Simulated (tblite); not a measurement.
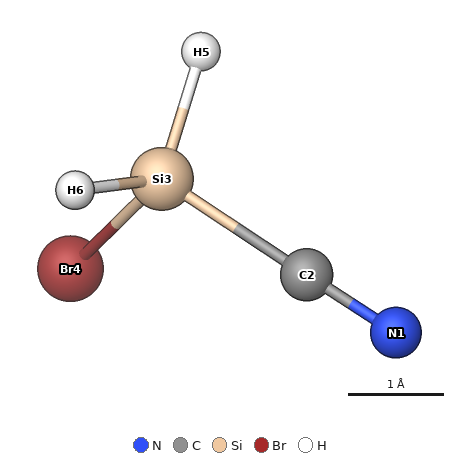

The structure (ball-and-stick view, seen at a tilt; atoms are numbered from 1 in the order of the input).

## CH2BrNSi (charge +1): energy and gradient calculation

The run: energy and gradient calculation of CH2BrNSi, charge +1, multiplicity 2. Method and program: GFN2-xTB, R-SCC (tblite 0.8.0).

The geometry is that of the parent species in another charge or spin state. The geometry comes from this level: GFN2-xTB.

**Input (run.py)**
```python
# GFN2-xTB energy and gradient
import json
import numpy as np
from tblite.interface import Calculator
from tblite.interface import symbols_to_numbers

symbols = list(map(str, np.loadtxt("geom.xyz", skiprows=2, usecols=0, dtype=str, ndmin=1)))
numbers = np.array(symbols_to_numbers(symbols))
positions = np.loadtxt("geom.xyz", skiprows=2, usecols=(1, 2, 3), ndmin=2) / 0.529177210903

calc = Calculator("GFN2-xTB", numbers, positions, charge=1, uhf=1)
calc.set("accuracy", 0.1)
wfn = calc.singlepoint()

print(f"Energy: {wfn.get('energy') * 27.211386:.8f} eV")
eps = np.atleast_2d(wfn.get("orbital-energies")) * 27.211386
occ = np.atleast_2d(wfn.get("orbital-occupations"))
filled = occ.sum(axis=0) if eps.shape[0] == 1 else occ[0]
homo = np.nonzero(filled > 0.5)[0].max()
print("  MO   occupation   energy/eV")
for i in range(max(0, homo - 4), min(eps.shape[1], homo + 5)):
    print(f"{i + 1:4d} {filled[i]:10.4f} {eps[0, i]:12.4f}")
mu = wfn.get("dipole") * 2.541746
print(f"|mu|: {np.linalg.norm(mu):.4f} D, components " + " ".join(f"{c:.4f}" for c in mu))
q = wfn.get("charges")
g = wfn.get("gradient")
print("atom     charge      dE/dx        dE/dy        dE/dz   (Eh/bohr)")
for i, s in enumerate(symbols):
    print(f"{s:<2}{i + 1:<3} {q[i]:9.4f} {g[i, 0]:12.7f} {g[i, 1]:12.7f} {g[i, 2]:12.7f}")
print(f"gradient norm {np.linalg.norm(g):.6f} Eh/bohr")
out = {k: np.asarray(wfn.get(k)).tolist() for k in ("energy", "gradient", "charges", "dipole", "orbital-energies", "orbital-occupations")}
out.update(symbols=symbols, positions=(positions * 0.529177210903).tolist())
json.dump(out, open("results.json", "w"))
```

**File geom.xyz**
```
6

N      0.658700    -2.207860     0.860520
C      0.406990    -1.158120     0.481120
Si     0.020310     0.560010    -0.130630
Br    -1.994030     0.450620    -1.047800
H      0.967940     0.903740    -1.176830
H     -0.059900     1.451610     1.013620
```

Machine: 1 thread of Intel Xeon @ 2.50GHz (Skylake/Cascade Lake), 189 GiB of memory available, shared host.

Launch command:
```bash
python run.py
```

**Output**
```
------------------------------------------------------------
  cycle        total energy    energy error   density error
------------------------------------------------------------
      1     -11.17299564526  -1.1318525E+01   3.2394917E-01
      2     -11.17695320318  -3.9575579E-03   1.8803597E-01
      3     -11.20856768608  -3.1614483E-02   1.9922574E-01
      4     -11.24969006356  -4.1122377E-02   1.2016299E-01
      5     -11.31208837882  -6.2398315E-02   1.1630304E-01
      6     -11.32350026632  -1.1411888E-02   1.1493925E-01
      7     -11.32653625676  -3.0359904E-03   1.3210985E-01
      8     -11.31757971618   8.9565406E-03   1.1204877E-01
      9     -11.33754973275  -1.9970017E-02   4.3248921E-02
     10     -11.33749671359   5.3019157E-05   5.8728385E-02
     11     -11.33828800220  -7.9128861E-04   5.3522392E-02
     12     -11.33823887207   4.9130135E-05   4.8407846E-02
     13     -11.33895856003  -7.1968796E-04   6.2537467E-02
     14     -11.33926240829  -3.0384826E-04   4.4514709E-02
     15     -11.33945310481  -1.9069652E-04   2.3963966E-02
     16     -11.33946425319  -1.1148386E-05   1.1393640E-02
     17     -11.33955905351  -9.4800318E-05   4.6074044E-03
     18     -11.33959253630  -3.3482790E-05   1.4411015E-03
     19     -11.33959026566   2.2706374E-06   2.9170958E-03
     20     -11.33959593244  -5.6667720E-06   2.7184005E-03
     21     -11.33959419181   1.7406221E-06   2.1034010E-03
     22     -11.33959652824  -2.3364229E-06   8.5669831E-04
     23     -11.33959670113  -1.7289640E-07   2.3518404E-04
     24     -11.33959680613  -1.0499941E-07   9.7573621E-05
     25     -11.33959684184  -3.5705163E-08   2.8686188E-05
     26     -11.33959684372  -1.8782451E-09   5.0841978E-06
     27     -11.33959684372  -1.8793855E-12   7.4965558E-06
     28     -11.33959684374  -2.5528024E-11   3.1456700E-06
     29     -11.33959684375  -4.4213522E-12   2.1353581E-06
     30     -11.33959684375  -1.6804336E-12   1.3670613E-06
------------------------------------------------------------

 total:                                   0.015 sec
Energy: -308.56614680 eV
  MO   occupation   energy/eV
   7     2.0000     -18.7892
   8     2.0000     -18.7769
   9     2.0000     -18.4417
  10     1.7176     -18.0292
  11     1.2824     -17.9810
  12     0.0000     -13.7776
  13     0.0000     -13.7472
  14     0.0000     -12.2298
  15     0.0000     -11.5552
|mu|: 2.4020 D, components -0.1271 2.3123 -0.6378
atom     charge      dE/dx        dE/dy        dE/dz   (Eh/bohr)
N 1      0.0759    0.0044616   -0.0188958    0.0067721
C 2      0.0573   -0.0062759    0.0322410   -0.0109502
Si3      0.5763   -0.0122508   -0.0184707   -0.0011200
Br4      0.1280    0.0151094    0.0026549    0.0064245
H 5      0.0812   -0.0024226    0.0022563    0.0035012
H 6      0.0813    0.0013784    0.0002143   -0.0046275
gradient norm 0.049369 Eh/bohr
```

**Summary**

```csv
quantity,value
outcome,converged
total energy,−11.339597 hartree
basis functions,28
largest force,1.780 eV/Å
peak memory,0.067 GiB
```

**Notes**

The record of the run, not the program, notes: no spin polarisation.

The tblite run behind this (6 atoms in its input) took 0.27 s of wall time on one thread of Intel Xeon at 2.5 GHz (Skylake/Cascade Lake). The machine was shared, so the time is rough.
